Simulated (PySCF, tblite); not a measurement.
**C₅H₉BO₂: geometry, infrared bands and NMR shifts**

Wanted: the infrared bands and NMR shifts of C₅H₉BO₂ (`CCC#CB(O)OC`), by calculation.

The runs use tblite 0.8.0 and PySCF 2.14.0, with density-fitted response routines of our own; the level of theory stands in each step. All values are computed, except where a source is named. Atoms count from 0, in the outputs and in this text.

## Step 1: The starting structure

17 atoms, charge 0, multiplicity 1; geometry from: force field or distance geometry start.

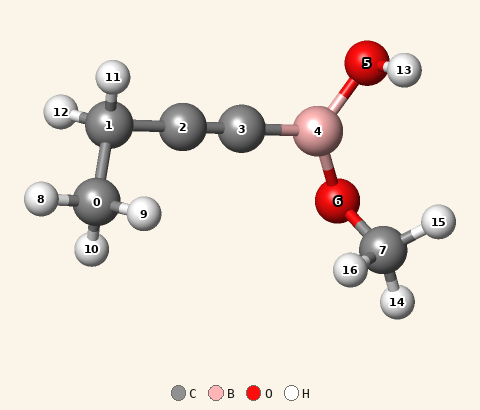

As it starts; carbon grey, boron pink, oxygen red, hydrogen white, atoms numbered.

## Step 2: Optimising the geometry with GFN2-xTB

What the job is given:

```
{"job": {"kind": "relax", "xc": "GFN2-xTB", "basis": "xTB"}, "charge": 0, "multiplicity": 1}
C     -2.436300    -1.721900    -0.606300
C     -2.543300    -0.316400    -0.017300
C     -1.211000     0.318400     0.008000
C     -0.137100     0.856500     0.005500
B      1.245300     1.514300     0.031700
O      1.637600     2.350300     1.153000
O      2.136700     1.388700    -1.146200
C      2.982100     0.277300    -0.942400
H     -3.445500    -2.193000    -0.605400
H     -1.761500    -2.353000     0.000700
H     -2.078500    -1.669900    -1.654000
H     -2.924500    -0.388200     1.034700
H     -3.243000     0.297600    -0.599800
H      2.111200     1.731800     1.772000
H      3.638900     0.186600    -1.826700
H      3.627800     0.404600    -0.041700
H      2.394100    -0.671600    -0.869800
```

The run is started by

```
$ OMP_NUM_THREADS=1 python probes_run.py task.json out
```

One launch serves the whole session: the jobs run in the order shown.

Output:

```text
step      E/eV     max force
  0    -670.04975    2.696
  1    -670.23918    3.215
  2    -670.31686    2.465
  3    -670.39700    0.816
  4    -670.41362    0.401
  5    -670.43114    0.445
  6    -670.44642    0.481
  7    -670.47591    0.627
  8    -670.52030    0.900
  9    -670.56524    1.585
 10    -670.62925    0.877
 11    -670.73562    0.940
 12    -670.81014    1.303
 13    -670.85688    1.285
 14    -670.91404    0.556
 15    -670.93611    0.436
 16    -670.95583    0.390
 17    -670.97229    0.292
 18    -670.98936    0.322
 19    -671.00641    0.313
 20    -671.02419    0.371
 21    -671.04071    0.388
 22    -671.05627    0.585
 23    -671.07153    0.406
 24    -671.08565    0.284
 25    -671.09873    0.207
 26    -671.10463    0.209
 27    -671.11534    0.244
 28    -671.12835    0.381
 29    -671.14553    0.429
 30    -671.16457    0.375
 31    -671.18545    0.360
 32    -671.20804    0.408
 33    -671.22954    0.518
 34    -671.24867    0.330
 35    -671.26067    0.291
 36    -671.27141    0.233
 37    -671.28269    0.248
 38    -671.29394    0.212
 39    -671.30067    0.202
 40    -671.30559    0.169
 41    -671.31164    0.182
 42    -671.31902    0.203
 43    -671.32699    0.184
 44    -671.33401    0.214
 45    -671.33846    0.283
 46    -671.34505    0.233
 47    -671.35096    0.186
 48    -671.36047    0.231
 49    -671.36537    0.190
 50    -671.37161    0.149
 51    -671.37485    0.148
 52    -671.37713    0.096
 53    -671.37884    0.148
 54    -671.38061    0.107
 55    -671.38222    0.096
 56    -671.38358    0.130
 57    -671.38525    0.134
 58    -671.38715    0.103
 59    -671.39017    0.123
 60    -671.39176    0.129
 61    -671.39494    0.157
 62    -671.39823    0.195
 63    -671.40326    0.155
 64    -671.40819    0.164
 65    -671.41229    0.185
 66    -671.41597    0.273
 67    -671.42023    0.338
 68    -671.42530    0.295
 69    -671.43215    0.209
 70    -671.43615    0.282
 71    -671.43955    0.203
 72    -671.44167    0.151
 73    -671.44327    0.098
 74    -671.44416    0.056
 75    -671.44482    0.050
 76    -671.44534    0.053
 77    -671.44582    0.062
 78    -671.44679    0.074
 79    -671.44825    0.082
 80    -671.44995    0.086
 81    -671.45126    0.088
 82    -671.45223    0.089
 83    -671.45310    0.077
 84    -671.45403    0.076
 85    -671.45490    0.059
 86    -671.45563    0.071
 87    -671.45638    0.078
 88    -671.45743    0.075
 89    -671.45863    0.071
 90    -671.45957    0.069
 91    -671.46009    0.054
 92    -671.46052    0.048
 93    -671.46111    0.057
 94    -671.46189    0.060
 95    -671.46262    0.067
 96    -671.46323    0.057
 97    -671.46379    0.059
 98    -671.46440    0.058
 99    -671.46505    0.076
100    -671.46573    0.091
101    -671.46643    0.076
102    -671.46708    0.058
103    -671.46756    0.057
104    -671.46791    0.044
105    -671.46818    0.047
106    -671.46843    0.035
107    -671.46867    0.049
108    -671.46894    0.055
109    -671.46924    0.047
110    -671.46959    0.041
111    -671.47002    0.062
112    -671.47046    0.058
113    -671.47093    0.075
114    -671.47140    0.058
115    -671.47189    0.044
116    -671.47224    0.041
117    -671.47256    0.045
118    -671.47285    0.029
119    -671.47313    0.030
120    -671.47337    0.033
121    -671.47359    0.038
122    -671.47381    0.043
123    -671.47408    0.038
124    -671.47442    0.040
125    -671.47483    0.040
126    -671.47530    0.067
127    -671.47549    0.133
128    -671.47632    0.086
129    -671.47699    0.062
130    -671.47797    0.050
131    -671.47854    0.051
132    -671.47904    0.043
133    -671.47931    0.030
134    -671.47941    0.024
135    -671.47948    0.016
136    -671.47951    0.012
137    -671.47955    0.008
```

The steps of the relaxation: (not every step is listed)

```csv
step,energy from step 0 (eV),largest force (eV/Å)
0,0.0000,2.6963
1,-0.1894,3.2151
2,-0.2671,2.4653
3,-0.3473,0.8163
4,-0.3639,0.4005
5,-0.3814,0.4453
6,-0.3967,0.4813
7,-0.4262,0.6266
8,-0.4706,0.9004
20,-0.9744,0.3706
32,-1.1583,0.4075
44,-1.2843,0.2141
56,-1.3338,0.1303
68,-1.3755,0.2947
80,-1.4002,0.0856
92,-1.4108,0.0484
104,-1.4182,0.0443
116,-1.4225,0.0413
128,-1.4266,0.0855
132,-1.4293,0.0431
133,-1.4296,0.0305
134,-1.4297,0.0242
135,-1.4297,0.0163
136,-1.4298,0.0123
137,-1.4298,0.0084
```

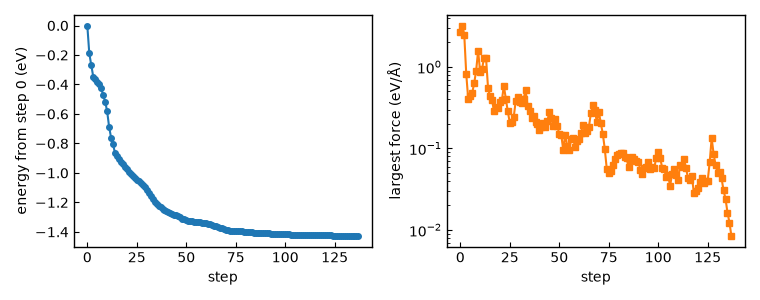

Energy and force, step by step.

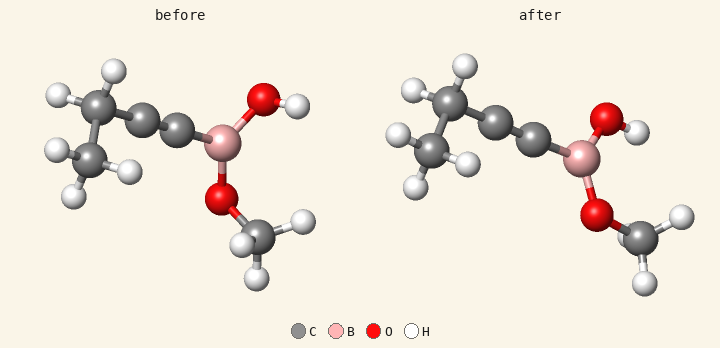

The geometry before (left) and after (right).

Close pairs (by a distance rule), those that changed most:

```csv
bond,before (Å),after (Å),change (Å)
B4–O6,1.483,1.363,-0.119
B4–O5,1.453,1.358,-0.095
O5–H13,0.995,0.957,-0.038
C7–H16,1.119,1.091,-0.028
C1–H11,1.121,1.094,-0.027
C1–C2,1.476,1.449,-0.027
C0–H8,1.114,1.088,-0.026
C0–H10,1.108,1.087,-0.021
```

The next job starts from the end point, and lists it.

## Step 3: Vibrational analysis with GFN2-xTB

What the job is given:

```
{"job": {"kind": "ir", "xc": "GFN2-xTB", "basis": "xTB"}, "charge": 0, "multiplicity": 1}
C     -2.915621    -1.690875    -0.597142
C     -2.757626    -0.296527     0.010234
C     -1.372909     0.130831     0.013106
C     -0.214082     0.459717     0.007066
B      1.240441     0.919365     0.030544
O      1.539707     2.070245     0.686380
O      2.150815     0.134351    -0.612704
C      3.521818     0.434358    -0.672736
H     -3.959219    -1.997524    -0.566745
H     -2.321931    -2.413295    -0.042093
H     -2.579775    -1.694777    -1.631431
H     -3.126145    -0.295575     1.040666
H     -3.347209     0.427916    -0.559802
H      2.462956     2.323434     0.683243
H      3.701613     1.368452    -1.217478
H      3.960423     0.515825     0.328819
H      4.009746    -0.383890    -1.203931
```

Output:

```text
mode    cm-1     km/mol
  1       7.9      0.04
  2      62.9      3.39
  3      89.7      7.58
  4     109.9      0.01
  5     161.8      0.57
  6     175.8      0.01
  7     224.7      0.88
  8     230.4      2.83
  9     337.9      0.23
 10     369.3      5.51
 11     432.0      4.22
 12     486.8      2.65
 13     526.8     42.80
 14     574.8    197.36
 15     669.1     38.91
 16     807.1      9.79
 17     888.5     56.99
 18     960.6     58.35
 19    1046.6    102.37
 20    1069.6      0.22
 21    1080.7      5.91
 22    1101.7     96.57
 23    1126.2      2.15
 24    1149.1     11.05
 25    1219.8    527.89
 26    1227.0      0.90
 27    1278.4    203.07
 28    1324.6     74.57
 29    1407.5      0.88
 30    1409.9      2.63
 31    1448.5      1.23
 32    1482.7      1.42
 33    1486.5      3.88
 34    1494.1      2.36
 35    1502.7      2.15
 36    2341.3    180.85
 37    2908.7     53.46
 38    2921.7     52.52
 39    2939.8     29.00
 40    2955.0     35.96
 41    2994.7     23.09
 42    3030.3     50.75
 43    3041.6     39.00
 44    3046.1     22.33
 45    3616.5      9.68
```

The strongest bands and the atoms that carry them (share of the mass-weighted mode):

```csv
cm⁻¹,km/mol,atoms
575,197.4,"B4 60 %, H13 16 %, O5 11 %"
961,58.4,"H13 35 %, H8 19 %, C0 14 %"
1047,102.4,"C7 21 %, O6 15 %, H13 13 %, B4 12 %"
1102,96.6,"O6 19 %, C7 13 %, C1 12 %, H11 10 %"
1220,527.9,"B4 55 %, O6 25 %"
1278,203.1,"B4 46 %, H11 13 %, H12 12 %"
1325,74.6,"C1 34 %, H11 17 %, H12 16 %, B4 12 %"
2341,180.8,"C2 52 %, C3 47 %"
```

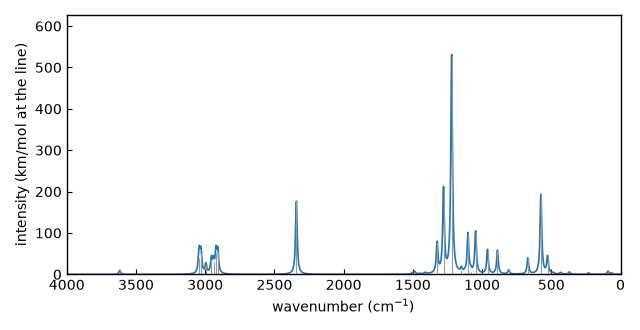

The infrared spectrum from these modes, unscaled. Lines are broadened to a width of 14 cm⁻¹ (Lorentzian).

## Step 4: NMR shieldings: PBE0/pcSseg-1

Same as in step 3 but for these lines:

```diff
@@ -1,2 +1,2 @@
-{"job": {"kind": "ir", "xc": "GFN2-xTB", "basis": "xTB"}, "charge": 0, "multiplicity": 1}
+{"job": {"kind": "nmr", "xc": "PBE0", "basis": "pcSseg-1"}, "charge": 0, "multiplicity": 1}
 C     -2.915621    -1.690875    -0.597142
```

With the program's defaults for keys left out, this is: GIAO PBE0/pcSseg-1 NMR shielding, non-relativistic, gas phase.

Output:

```text
coarse grid: 14272 points
cycle   1  E = -370.6089074896  dE =  1.041e+00  |g| = 8.578e-01  |ddm| = 3.881e+00
cycle   2  E = -370.4956710116  dE =  1.132e-01  |g| = 1.170e+00  |ddm| = 1.461e+00
cycle   3  E = -370.7450738667  dE = -2.494e-01  |g| = 1.653e-01  |ddm| = 8.770e-01
cycle   4  E = -370.7502808915  dE = -5.207e-03  |g| = 8.443e-02  |ddm| = 1.888e-01
cycle   5  E = -370.7518906451  dE = -1.610e-03  |g| = 2.297e-02  |ddm| = 6.764e-02
cycle   6  E = -370.7520152066  dE = -1.246e-04  |g| = 3.513e-03  |ddm| = 2.077e-02
cycle   7  E = -370.7520177600  dE = -2.553e-06  |g| = 1.097e-03  |ddm| = 3.465e-03
final grid: 138016 points
cycle   8  E = -370.8190475527  dE = -3.905e-05  |g| = 1.105e-02  |ddm| = 3.178e-02
cycle   9  E = -370.8190280741  dE =  1.948e-05  |g| = 1.523e-02  |ddm| = 1.609e-02
cycle  10  E = -370.8190713248  dE = -4.325e-05  |g| = 2.084e-03  |ddm| = 9.602e-03
cycle  11  E = -370.8190722841  dE = -9.593e-07  |g| = 5.453e-04  |ddm| = 1.739e-03
cycle  12  E = -370.8190723454  dE = -6.133e-08  |g| = 1.930e-04  |ddm| = 4.914e-04
cycle  13  E = -370.8190723535  dE = -8.015e-09  |g| = 6.033e-05  |ddm| = 1.742e-04
cycle  14  E = -370.8190723542  dE = -7.051e-10  |g| = 1.553e-05  |ddm| = 4.866e-05
converged SCF energy = -370.8190723542

GIAO shielding tensors (ppm)
atom      isotropic    diamagn.    paramagn.     s11        s22        s33       span
  0 C      170.108     247.141     -77.033    157.637    165.955    186.733     29.096
  1 C      170.494     251.146     -80.652    160.904    169.031    181.547     20.644
  2 C       78.206     275.513    -197.307    -19.189    -13.418    267.227    286.416
  3 C       99.851     261.082    -161.231     14.665     20.350    264.538    249.873
  4 B       81.899     200.553    -118.654     68.836     83.005     93.856     25.020
  5 O      218.994     386.094    -167.100    112.890    232.960    311.133    198.243
  6 O      235.653     400.283    -164.630    101.921    263.166    341.872    239.951
  7 C      135.945     241.070    -105.124    108.027    115.663    184.145     76.117
  8 H       30.713      26.966       3.747     26.261     27.789     38.088     11.827
  9 H       30.461      30.787      -0.325     26.715     28.987     35.683      8.968
 10 H       30.435      30.381       0.054     26.717     28.850     35.737      9.020
 11 H       29.370      30.206      -0.836     24.068     28.618     35.424     11.356
 12 H       29.391      29.501      -0.110     24.176     28.560     35.436     11.260
 13 H       27.840      31.214      -3.374     21.238     25.313     36.969     15.731
 14 H       28.118      27.499       0.620     24.378     25.743     34.234      9.855
 15 H       28.129      28.196      -0.067     24.415     25.871     34.100      9.685
 16 H       27.608      27.295       0.313     23.288     25.908     33.627     10.340
```

Run time: 44 s. Hardware: 1 thread of Arm Neoverse N1, shared host; peak memory 0.82 GiB.

The references, computed at this level on geometries of the same kind, shield at (ppm): 1H TMS 31.72, 13C TMS 186.9, 17O H2O 336.1, 11B BF3·OEt2 100.1. Their shielding less the atom's gives the shift. The references are single molecules in the gas phase, so shifts against H2O, NH3 or PH3 are not on the usual liquid scales. Atoms listed in one row are averaged.

```csv
atoms,environment,σ (ppm),δ (ppm),δ scaled to CDCl3
C2,alkyne carbon,78.2,108.7,104.2
C3,alkyne carbon,99.9,87.1,83.1
C7,methyl carbon bonded to O,135.9,51.0,47.8
C0,methyl carbon,170.1,16.8,14.5
C1,propargylic sp3 CH2,170.5,16.4,14.1
H13,hydrogen on an oxygen bonded to B,27.84,3.88,–
"H14, H15, H16",hydrogen on a methyl carbon bonded to O,27.95,3.77,3.66
"H11, H12",hydrogen on a propargylic sp3 CH2,29.38,2.34,2.31
"H8, H9, H10",hydrogen on a methyl carbon,30.54,1.18,1.22
B4,"boron bonded to C, 2 O",81.9,18.2,–
O5,"oxygen bonded to B, H",219.0,117.1,–
O6,"oxygen bonded to C, B",235.7,100.4,–
```

The scaled column applies a straight-line fit of computed shieldings to shifts measured in CDCl3 (root-mean-square error 0.16 ppm for H, 1.9 ppm for C).

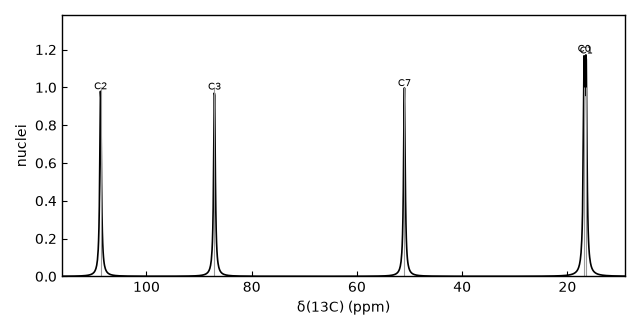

13C lines at the computed shifts, without couplings. Lines are broadened to a width of 0.37 ppm (Lorentzian).

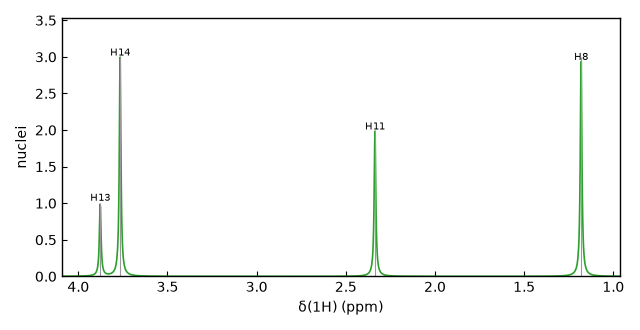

1H lines at the computed shifts, without couplings. Lines are broadened to a width of 0.01 ppm (Lorentzian).

Charges from the same density, by scheme (e):

```csv
atoms,Mulliken,IAO,Hirshfeld,ESP fit
C0,-0.28,-0.41,-0.11,-0.22
C1,-0.22,-0.27,-0.05,0.12
C2,-0.11,0.00,-0.02,0.16
C3,-0.19,-0.20,-0.15,-0.71
B4,0.52,0.47,0.24,1.01
O5,-0.40,-0.54,-0.25,-0.71
O6,-0.50,-0.40,-0.18,-0.46
C7,-0.06,-0.21,-0.03,-0.10
```

ESP fit charges:

C0 -0.22; C1 0.12; C2 0.16; C3 -0.71; B4 1.01; O5 -0.71; O6 -0.46; C7 -0.10; H8 0.05; H9 0.07; H10 0.07; H11 0.03; H12 0.03; H13 0.41; H14 0.07; H15 0.06; H16 0.13

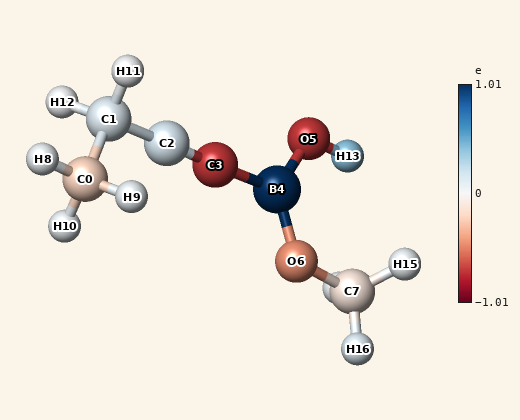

ESP fit charges, as colours on the atoms.

Mayer bond orders: C0–C1 1.06, C1–C2 1.09, C2–C3 2.63, C3–B4 0.97, B4–O5 1.25, B4–O6 1.20, O6–C7 0.90.

## Step 5: Summary of results

| quantity | value |
| --- | --- |
| strongest single infrared mode (GFN2-xTB) | 1220 cm⁻¹, 528 km/mol |
| zero-point energy (GFN2-xTB) | 84.0 kcal/mol |
| 13C shifts against TMS (PBE0/pcSseg-1) | 108.7, 87.1, 51.0, 16.8, 16.4 ppm |
| 1H shifts against TMS (PBE0/pcSseg-1) | 3.88, 3.77, 2.34, 1.18 ppm |
| 11B shifts against BF3·OEt2 (PBE0/pcSseg-1) | 18.2 ppm |
| 17O shifts against H2O (PBE0/pcSseg-1) | 117.1, 100.4 ppm |

In words: Relaxing lowered the energy by 1.430 eV in 137 steps; the bonded pair that moved most is B4–O6, from 1.483 to 1.363 Å. No mode is imaginary among the 45: a minimum at this level. The strongest single mode, at 1220 cm⁻¹, moves mainly B4. GFN2-xTB is a fitted tight-binding method: band positions and strengths are rough. Its intensities can rank the bands wrongly. At PBE0/pcSseg-1: Shielding is most anisotropic at C2 (span 286 ppm, paramagnetic term -197 ppm).
